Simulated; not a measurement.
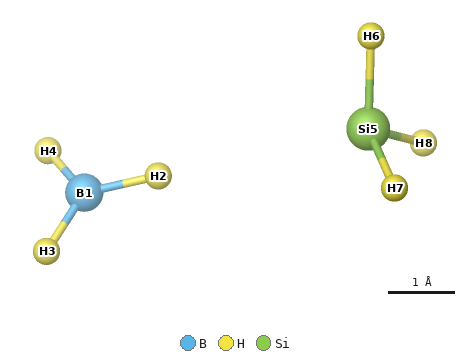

Figure 1. The structure as given in the input (ball-and-stick view, seen at a tilt; atoms are numbered from 1 in the order of the input).

Run report: BSiH6, nudged elastic band

- system: BSiH6, multiplicity 2
- method: UKS B3LYP-D4/def2-SVP

It belongs to a series of runs on one base structure; here: band between the two ends. Figures and captions count atoms from 1; the log counts them from 0 in places.

Input file:
```yaml
crystal:
  periodic: [false, false, false]
  atoms:
    - { symbol: B, position_ang: [-0.001769, 0.000267, -0.671013] }
    - { symbol: H, position_ang: [-0.00241, 0.00095, 0.53391] }
    - { symbol: H, position_ang: [1.04087, 5.9e-05, -1.274804] }
    - { symbol: H, position_ang: [-1.043743, 0.000132, -1.275953] }
    - { symbol: Si, position_ang: [0.004317, -0.000814, 3.957905] }
    - { symbol: H, position_ang: [-0.767183, -1.196382, 4.409972] }
    - { symbol: H, position_ang: [1.42093, -0.067217, 4.424526] }
    - { symbol: H, position_ang: [-0.651012, 1.263006, 4.407656] }
magnetization:
  spin_polarized: true
  initial_magnetization: 1
basis:
  gaussian: { orbitals: def2-SVP }
hamiltonian:
  xc: b3lyp
  dispersion: d4
neb:
  order_check: false
  images: 7
  f_tol: 0.05
  max_iterations: 60
  final_atoms:
    - { symbol: B, position_ang: [-0.00406277, -0.00134438, 0.6055383] }
    - { symbol: H, position_ang: [0.44454226, 1.04899632, 1.11763097] }
    - { symbol: H, position_ang: [0.81229496, -0.80311003, 0.22532296] }
    - { symbol: H, position_ang: [-1.13507887, 0.05107535, 0.19320391] }
    - { symbol: Si, position_ang: [-0.0182412, -0.039855, 2.73955313] }
    - { symbol: H, position_ang: [-0.61316565, -1.37329547, 3.08851303] }
    - { symbol: H, position_ang: [1.37266487, 0.05921219, 3.25866365] }
    - { symbol: H, position_ang: [-0.85895361, 1.05832203, 3.28377304] }
  initial_path:
    images:
      - { positions_ang: [[-0.001769, 0.000267, -0.671013], [-0.00241, 0.00095, 0.53391], [1.04087, 5.9e-05, -1.274804], [-1.043743, 0.000132, -1.275953], [0.004317, -0.000814, 3.957905], [-0.767183, -1.196382, 4.409972], [1.42093, -0.067217, 4.424526], [-0.651012, 1.263006, 4.407656]] }
      - { positions_ang: [[-0.00132126, 0.00019761, -0.50325978], [-0.00180637, 0.00071198, 0.76043247], [1.03828479, 4.071e-05, -1.10484991], [-1.04042496, 9.55e-05, -1.1057179], [0.00323356, -0.00060843, 3.76842872], [-0.76129294, -1.18680869, 4.22932843], [1.40936683, -0.06663498, 4.24024872], [-0.64603964, 1.2530073, 4.22758826]] }
      - { positions_ang: [[-0.00087353, 0.00012821, -0.33550656], [-0.00120274, 0.00047396, 0.98695494], [1.03569957, 2.243e-05, -0.93489583], [-1.03710693, 5.9e-05, -0.9354828], [0.00215012, -0.00040285, 3.57895244], [-0.75540287, -1.17723539, 4.04868485], [1.39780367, -0.06605296, 4.05597144], [-0.64106729, 1.24300861, 4.04752051]] }
      - { positions_ang: [[-0.00042579, 5.882e-05, -0.16775334], [-0.00059911, 0.00023594, 1.21347741], [1.03311436, 4.14e-06, -0.76494174], [-1.03378889, 2.249e-05, -0.76524769], [0.00106668, -0.00019728, 3.38947616], [-0.74951281, -1.16766208, 3.86804128], [1.3862405, -0.06547094, 3.87169417], [-0.63609493, 1.23300991, 3.86745277]] }
      - { positions_ang: [[2.194e-05, -1.057e-05, -1.2e-07], [4.52e-06, -2.08e-06, 1.43999988], [1.03052914, -1.415e-05, -0.59498766], [-1.03047086, -1.401e-05, -0.59501259], [-1.677e-05, 8.3e-06, 3.19999987], [-0.74362274, -1.15808878, 3.68739771], [1.37467733, -0.06488892, 3.68741689], [-0.63112258, 1.22301121, 3.68738503]] }
      - { positions_ang: [[-0.00099923, -0.00034402, 0.15138448], [0.11113896, 0.26224752, 1.35940765], [0.9759706, -0.20078812, -0.38991], [-1.05662286, 0.01275833, -0.39795847], [-0.00457287, -0.00995753, 3.08488819], [-0.71100847, -1.21189045, 3.53767654], [1.37417422, -0.03386365, 3.58022858], [-0.68808034, 1.18183892, 3.58648203]] }
      - { positions_ang: [[-0.00202041, -0.00067747, 0.30276909], [0.22227339, 0.52449712, 1.27881542], [0.92141205, -0.40156209, -0.18483235], [-1.08277486, 0.02553067, -0.20090434], [-0.00912898, -0.01992335, 2.9697765], [-0.6783942, -1.26569212, 3.38795537], [1.3736711, -0.00283837, 3.47304027], [-0.74503809, 1.14066662, 3.48557904]] }
      - { positions_ang: [[-0.00304159, -0.00101093, 0.45415369], [0.33340783, 0.78674672, 1.1982232], [0.86685351, -0.60233606, 0.02024531], [-1.10892686, 0.03830301, -0.00385022], [-0.01368509, -0.02988918, 2.85466482], [-0.64577993, -1.3194938, 3.2382342], [1.37316799, 0.02818691, 3.36585196], [-0.80199585, 1.09949432, 3.38467604]] }
      - { positions_ang: [[-0.00406277, -0.00134438, 0.6055383], [0.44454226, 1.04899632, 1.11763097], [0.81229496, -0.80311003, 0.22532296], [-1.13507887, 0.05107535, 0.19320391], [-0.0182412, -0.039855, 2.73955313], [-0.61316565, -1.37329547, 3.08851303], [1.37266487, 0.05921219, 3.25866365], [-0.85895361, 1.05832203, 3.28377304]] }
```

Hardware: 1 thread of Arm Neoverse V1, 24 GiB of memory available, shared host.

Command:
```bash
dft run input.yaml --threads 1 --pin off --max-ram 2048MiB --backend cpu --events-out ev --progress --plain --runs-dir out
```

The program's output:
```
Engine: dft, aarch64-unknown-linux-gnu
Functional definition: B3LYP
  parameter a0 = 0.2
  parameter ax = 0.72
  parameter ac = 0.81
  exchange = (1 - a0 - ax)*slater_x + ax*b88_x + a0*exact_x
  correlation = (1 - ac)*vwn_rpa_c + ac*lyp_c
666 factors; integrals over basis functions are off by at most 5.0e-4 eV
mean field evaluation 1: about -8645.4817 eV, gradient 9.8e0 eV
mean field evaluation 2: about -8646.1326 eV, gradient 5.4e0 eV
mean field evaluation 4: about -8646.3641 eV, gradient 9.6e-2 eV
mean field evaluation 8: about -8646.3700 eV, gradient 1.9e-3 eV
mean field -8646.36995751 eV, -317.7482352185 hartree, gradient 3.1e-5 eV, S^2 0.751539; 0 other end points of the search recorded, 0 dependent functions left out
the calculation of the forces begins
reference -8646.37023753 eV, -317.7482455090 hartree; 13, 12 occupied and 49, 50 virtual orbitals, 666 factors
666 factors; integrals over basis functions are off by at most 4.5e-4 eV
mean field evaluation 16: about -8645.8544 eV, gradient 1.3e1 eV
mean field -8647.12648313 eV, -317.7760370222 hartree, gradient 2.5e-5 eV, S^2 0.752752; 0 other end points of the search recorded, 0 dependent functions left out
[... from here on the field's lines of each further geometry are left out, up to the last ...]
NEB iter   1: max|band force component| = 2.145e0 eV/Å  barrier→ = 0.7376 eV  barrier← = 1.5576 eV  Δτ_max = 0.1908 Å  (305 SCF iters)
NEB iter   2: max|band force component| = 1.222e0 eV/Å  barrier→ = 0.5498 eV  barrier← = 1.3698 eV  Δτ_max = 0.2000 Å  (200 SCF iters)
NEB iter   3: max|band force component| = 1.632e0 eV/Å  barrier→ = 0.4889 eV  barrier← = 1.3089 eV  Δτ_max = 0.0978 Å  (189 SCF iters)
NEB iter   4: max|band force component| = 7.043e-1 eV/Å  barrier→ = 0.2670 eV  barrier← = 1.0870 eV  Δτ_max = 0.1993 Å  (185 SCF iters)
NEB iter   5: max|band force component| = 1.681e0 eV/Å  barrier→ = 0.1959 eV  barrier← = 1.0159 eV  Δτ_max = 0.1001 Å  (188 SCF iters)
NEB iter   6: max|band force component| = 3.901e-1 eV/Å  barrier→ = 0.0708 eV  barrier← = 0.8908 eV  CI = image 4  Δτ_max = 0.2000 Å  (174 SCF iters)
NEB iter   7: max|band force component| = 3.134e-1 eV/Å  barrier→ = 0.0038 eV  barrier← = 0.8238 eV  CI = image 1  Δτ_max = 0.2000 Å  (182 SCF iters)
NEB iter   8: max|band force component| = 2.765e-1 eV/Å  barrier→ = 0.0010 eV  barrier← = 0.8210 eV  CI = image 1  Δτ_max = 0.1784 Å  (180 SCF iters)
NEB iter   9: max|band force component| = 2.625e-1 eV/Å  barrier→ = -0.0007 eV  barrier← = 0.8193 eV  CI = image 1  Δτ_max = 0.0783 Å  (170 SCF iters)
NEB iter  10: max|band force component| = 2.197e-1 eV/Å  barrier→ = -0.0006 eV  barrier← = 0.8194 eV  CI = image 1  Δτ_max = 0.1997 Å  (171 SCF iters)
NEB iter  11: max|band force component| = 3.949e-1 eV/Å  barrier→ = -0.0005 eV  barrier← = 0.8195 eV  CI = image 1  Δτ_max = 0.0637 Å  (166 SCF iters)
NEB iter  12: max|band force component| = 5.633e-1 eV/Å  barrier→ = -0.0010 eV  barrier← = 0.8190 eV  CI = image 1  Δτ_max = 0.0320 Å  (163 SCF iters)
NEB iter  13: max|band force component| = 9.519e-2 eV/Å  barrier→ = -0.0009 eV  barrier← = 0.8191 eV  CI = image 1  Δτ_max = 0.0568 Å  (159 SCF iters)
the calculation of the forces begins
reference -8646.94763988 eV, -317.7694646540 hartree; 13, 12 occupied and 49, 50 virtual orbitals, 666 factors
666 factors; integrals over basis functions are off by at most 4.7e-4 eV
mean field evaluation 832: about -8644.9778 eV, gradient 1.1e1 eV
mean field -8646.37096500 eV, -317.7482722428 hartree, gradient 2.6e-5 eV, S^2 0.751529; 1 other end points of the search recorded, 0 dependent functions left out
the calculation of the forces begins
reference -8646.37124448 eV, -317.7482825137 hartree; 13, 12 occupied and 49, 50 virtual orbitals, 666 factors
NEB iter  14: max|band force component| = 2.663e-2 eV/Å  barrier→ = -0.0009 eV  barrier← = 0.8191 eV  CI = image 1  Δτ_max = 0.0000 Å  (334 SCF iters)
```

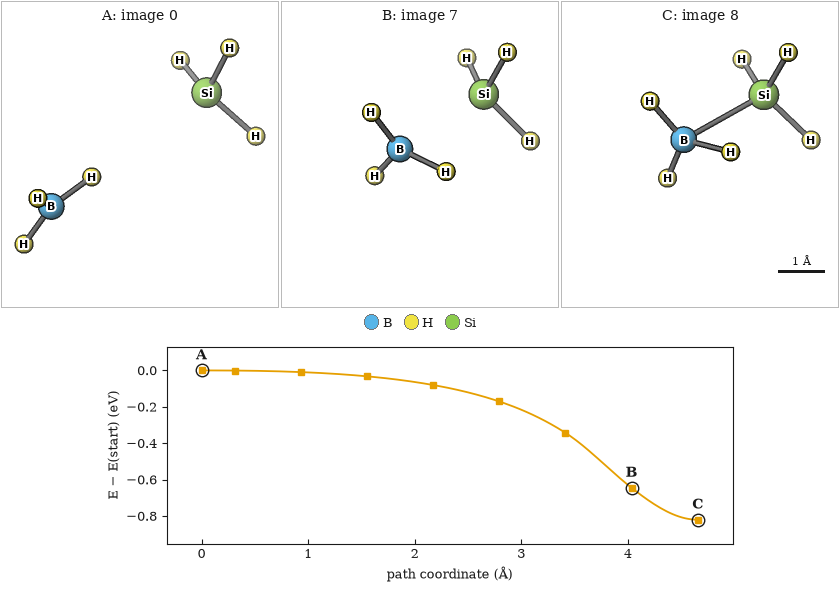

Figure 2. Images of the last band (counted from 0; ball-and-stick, seen at a tilt) above the energy along the path; the line is a cubic interpolation that uses the forces. No image lies above both ends; the end is 0.820 eV below the start. The path is 4.66 Å long. The band converged in 14 iterations.

```
Total energy: -8646.47543767 eV, -317.7521115426 hartree
Atom 0 at    -0.003509     0.038777    -0.670758 Å, force     0.000020    -0.000873     0.002673 eV/Å
Atom 1 at     0.006294     0.220525     0.520363 Å, force     0.000595     0.003590    -0.005283 eV/Å
Atom 2 at     1.034004    -0.086374    -1.269673 Å, force     0.001179    -0.000085     0.001933 eV/Å
Atom 3 at    -1.050946    -0.019704    -1.262522 Å, force    -0.001829    -0.000364     0.001140 eV/Å
Atom 4 at     0.012600    -0.072464     3.956658 Å, force    -0.000009    -0.001848     0.001120 eV/Å
Atom 5 at    -0.755057    -1.226203     4.512480 Å, force    -0.000129    -0.000191     0.001293 eV/Å
Atom 6 at     1.419983    -0.075646     4.454959 Å, force     0.000217    -0.000210    -0.000209 eV/Å
Atom 7 at    -0.663370     1.221089     4.270692 Å, force    -0.000045    -0.000018    -0.002668 eV/Å
Dipole moment:     0.000423     0.000246    -0.019393 e Å
this run last wrote the band of iteration 14 to [file]
```

The last band as extended XYZ (Å, eV, eV/Å):
```
8
Properties=species:S:1:pos:R:3:forces:R:3 image=0 energy=-8646.47427
B    -0.0018    0.0003   -0.6710   -0.0002   0.0014  -0.0239
H    -0.0024    0.0009    0.5339    0.0000  -0.0004  -0.0046
H     1.0409    0.0001   -1.2748   -0.0005  -0.0004   0.0126
H    -1.0437    0.0001   -1.2760    0.0005  -0.0004   0.0125
Si    0.0043   -0.0008    3.9579    0.0009   0.0000  -0.0097
H    -0.7672   -1.1964    4.4100    0.0011   0.0016   0.0043
H     1.4209   -0.0672    4.4245   -0.0026   0.0000   0.0047
H    -0.6510    1.2630    4.4077    0.0008  -0.0017   0.0042
8
Properties=species:S:1:pos:R:3:forces:R:3 image=1 energy=-8646.47516
B    -0.0035    0.0388   -0.6708    0.0000  -0.0009   0.0027
H     0.0063    0.2205    0.5204    0.0006   0.0036  -0.0053
H     1.0340   -0.0864   -1.2697    0.0012  -0.0001   0.0019
H    -1.0509   -0.0197   -1.2625   -0.0018  -0.0004   0.0011
Si    0.0126   -0.0725    3.9567    0.0000  -0.0018   0.0011
H    -0.7551   -1.2262    4.5125   -0.0001  -0.0002   0.0013
H     1.4200   -0.0756    4.4550    0.0002  -0.0002  -0.0002
H    -0.6634    1.2211    4.2707    0.0000   0.0000  -0.0027
8
Properties=species:S:1:pos:R:3:forces:R:3 image=2 energy=-8646.48360
B     0.0085    0.1092   -0.5701    0.0160   0.0005   0.0262
H     0.0630    0.6394    0.5105   -0.0034   0.0128  -0.0162
H     1.0214   -0.2469   -1.1162   -0.0024  -0.0028   0.0037
H    -1.0571   -0.0659   -1.1028   -0.0084  -0.0027   0.0037
Si   -0.0123   -0.1846    3.8627   -0.0007  -0.0072  -0.0031
H    -0.7343   -1.2737    4.5854    0.0005   0.0011   0.0008
H     1.4128   -0.1044    4.3003   -0.0003  -0.0012  -0.0070
H    -0.7019    1.1269    4.0425   -0.0014  -0.0005  -0.0081
8
Properties=species:S:1:pos:R:3:forces:R:3 image=3 energy=-8646.50681
B     0.0215    0.1645   -0.4100    0.0269   0.0167   0.0410
H     0.1297    0.9505    0.4945   -0.0050   0.0435   0.0162
H     1.0078   -0.3525   -0.8689   -0.0179  -0.0276  -0.0027
H    -1.0673   -0.0895   -0.8569   -0.0007  -0.0248   0.0026
Si   -0.0332   -0.2590    3.7085   -0.0023  -0.0097  -0.0092
H    -0.7154   -1.3267    4.4995    0.0033   0.0050  -0.0152
H     1.4008   -0.1334    4.1041   -0.0021  -0.0017  -0.0193
H    -0.7438    1.0462    3.8415   -0.0023  -0.0015  -0.0134
8
Properties=species:S:1:pos:R:3:forces:R:3 image=4 energy=-8646.55450
B     0.0369    0.2069   -0.2091   -0.0052  -0.0159   0.0230
H     0.1814    1.1517    0.5215    0.0104   0.0482   0.0153
H     0.9976   -0.4093   -0.5951   -0.0034  -0.0179   0.0442
H    -1.0659   -0.0982   -0.5870    0.0011  -0.0157   0.0440
Si   -0.0528   -0.2947    3.5151   -0.0002   0.0036  -0.0256
H    -0.7130   -1.3859    4.2919    0.0006  -0.0057  -0.0416
H     1.3872   -0.1706    3.8856    0.0008  -0.0005  -0.0369
H    -0.7712    1.0000    3.6893   -0.0041   0.0040  -0.0224
8
Properties=species:S:1:pos:R:3:forces:R:3 image=5 energy=-8646.64499
B     0.0404    0.2051    0.0086   -0.0124  -0.0183   0.0497
H     0.2224    1.2453    0.5893    0.0068   0.0306   0.0142
H     0.9795   -0.4706   -0.3289    0.0115  -0.0247   0.0926
H    -1.0733   -0.1142   -0.3259   -0.0055  -0.0066   0.0962
Si   -0.0574   -0.2698    3.3101   -0.0010  -0.0088  -0.0710
H    -0.7202   -1.4195    3.9970    0.0097   0.0086  -0.0916
H     1.3840   -0.1826    3.6822   -0.0036   0.0067  -0.0593
H    -0.7756    1.0064    3.5798   -0.0054   0.0124  -0.0308
8
Properties=species:S:1:pos:R:3:forces:R:3 image=6 energy=-8646.81710
B     0.0389    0.1702    0.2427    0.0023  -0.0512   0.1365
H     0.2687    1.2640    0.7033    0.0118   0.0292   0.0694
H     0.9554   -0.5430   -0.0874   -0.0123  -0.0319   0.1509
H    -1.0864   -0.1162   -0.0882   -0.0102  -0.0178   0.1503
Si   -0.0554   -0.2159    3.0913   -0.0017   0.0189  -0.1414
H    -0.7310   -1.4112    3.6839    0.0063   0.0031  -0.1853
H     1.3793   -0.1794    3.4920    0.0088   0.0255  -0.1139
H    -0.7695    1.0314    3.4746   -0.0050   0.0242  -0.0665
8
Properties=species:S:1:pos:R:3:forces:R:3 image=7 energy=-8647.11939
B     0.0264    0.0861    0.4782   -0.0166  -0.0660   0.1986
H     0.3056    1.1993    0.9119    0.0126  -0.0467   0.1749
H     0.9288   -0.6174    0.0916   -0.0139  -0.0394   0.1463
H    -1.1016   -0.1166    0.0946   -0.0115  -0.0115   0.1547
Si   -0.0423   -0.1250    2.8690    0.0071   0.0505  -0.1912
H    -0.7322   -1.3646    3.3611    0.0221   0.0336  -0.2681
H     1.3770   -0.1341    3.3252    0.0054   0.0530  -0.1386
H    -0.7618    1.0722    3.3806   -0.0053   0.0265  -0.0767
8
Properties=species:S:1:pos:R:3:forces:R:3 image=8 energy=-8647.29427
B    -0.0041   -0.0013    0.6055    0.0060   0.0087  -0.0157
H     0.4445    1.0490    1.1176   -0.0018  -0.0102  -0.0021
H     0.8123   -0.8031    0.2253   -0.0269   0.0133   0.0042
H    -1.1351    0.0511    0.1932    0.0186  -0.0105   0.0059
Si   -0.0182   -0.0399    2.7396    0.0244  -0.0316   0.0165
H    -0.6132   -1.3733    3.0885    0.0122   0.0267  -0.0066
H     1.3727    0.0592    3.2587   -0.0227  -0.0036  -0.0018
H    -0.8590    1.0583    3.2838   -0.0097   0.0071  -0.0005
```

Summary:

```csv
quantity,value
outcome,converged
"highest image above the start",−0.001 eV
"highest image above the end",0.819 eV
wall time,3.8 min
peak memory,0.14 GiB
```

Remarks:

Whether the highest image is a saddle point, and of what order, was not checked.
